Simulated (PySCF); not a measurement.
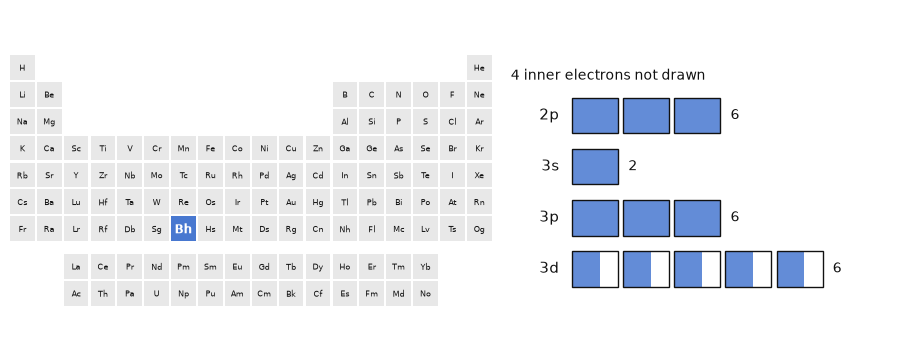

**Figure 1.** Left, the place of bohrium in the periodic table; right, the outer shells of the nominal configuration: a box for each of the 2l + 1 orbitals, shaded by the share of the shell that is filled, with the electron count at the right.

**Bh⁸³⁺: atomic calculation**

- system: Bh⁸³⁺, configuration 1s2 2s2 2p6 3s2 3p6 3d6, multiplicity 5.
- method: unrestricted PBE0, even-tempered 16s13p7d4f3g, spin-free X2C-1e, Gaussian nucleus (PySCF)

### The input
```python
from pyscf import gto, scf, dft, mp, cc
mol = gto.M(atom="Bh 0 0 0", charge=83, spin=4, symmetry="D2h",
            basis=gto.etbs([(0, 16, 32, 2.5), (1, 13, 41, 2.5), (2, 7, 41, 2.5), (3, 4, 150, 2.7), (4, 3, 230, 2.7)]),
            nucmod="G")
mf = dft.UKS(mol, xc="PBE0").sfx2c1e()
mf.irrep_nelec = {'Ag': (5, 3), 'B1g': (1, 1), 'B2g': (1, 0), 'B3g': (1, 0), 'B1u': (2, 2), 'B2u': (2, 2), 'B3u': (2, 2)}
mf.kernel()
```

The script is an equivalent of what the driver set up; the driver started from orbitals of its own, so the log can be shorter than this script's would be, and it computed the properties (radii, ⟨L²⟩, response) afterwards. It held the occupations shell by shell, which the script's counts by irreducible representation don't always enforce.

Hardware: 1 CPU thread, shared host.

### Output (extracts)
```
damping factor = 0
level_shift factor = 0
DIIS = <class 'pyscf.scf.diis.CDIIS'>
diis_start_cycle = 1
diis_space = 10
diis_damp = 0
SCF conv_tol = 1e-09
SCF conv_tol_grad = None
number electrons alpha = 14  beta = 10
XC functionals = PBE0
    C. Adamo and V. Barone.,  J. Chem. Phys. 110, 6158 (1999)
    M. Ernzerhof and G. E. Scuseria.,  J. Chem. Phys. 110, 5029 (1999)
cycle= 1 E= -33439.3783066716  delta_E= -0.0312  |g|= 0.0648  |ddm|= 0.0126
cycle= 2 E= -33439.3783083066  delta_E= -1.63e-06  |g|= 0.00112  |ddm|= 0.000125
cycle= 3 E= -33439.3783083072  delta_E= -6.55e-10  |g|= 2.78e-05  |ddm|= 2.4e-06
converged SCF energy = -33439.3783083072  <S^2> = 6.0000231  2S+1 = 5.0000093
```

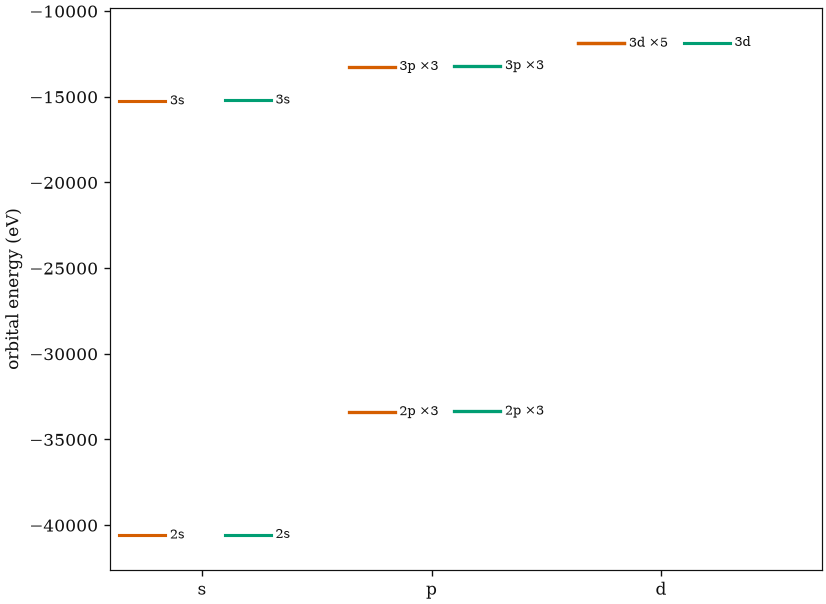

**Figure 2.** Orbital energies of the mean field, from the top down to −40.59 keV, by angular momentum, α spin at the left of each column and β at the right; ×n counts the orbitals under one label. The highest filled orbital is 3d β at −11.84 keV, the lowest empty one d β at −11.79 keV.

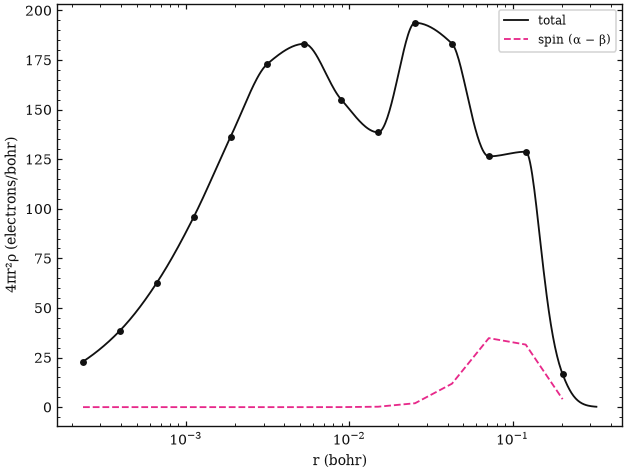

**Figure 3.** Spherically averaged radial density 4πr²ρ of the mean field and its spin part; markers are the stored points, which are sparse, and the line is a monotone interpolation between them. The largest stored value is 194 electrons/bohr at r = 0.025 bohr. Root-mean-square radii of the shells: 1s 0.0118, 2p 0.0475, 2s 0.0481, 3d 0.116, 3s 0.121, 3p 0.127 bohr.

### Summary

- outcome: converged
- total energy: −33439.3783 hartree
- ⟨S²⟩: 6.000
- ⟨L²⟩: 6.00
- static polarisability: 0.000370 bohr³
- C₆ of the like pair: 1.20×10⁻⁵ hartree bohr⁶
- SCF iterations: 3
- CPU time: 62 s (integrals apart)

### Notes

Radii and densities are those of the two-component orbitals, without the picture-change correction, so the innermost s shells come out slightly too small (about 1 % for 1s near Z = 40, more for heavier atoms).
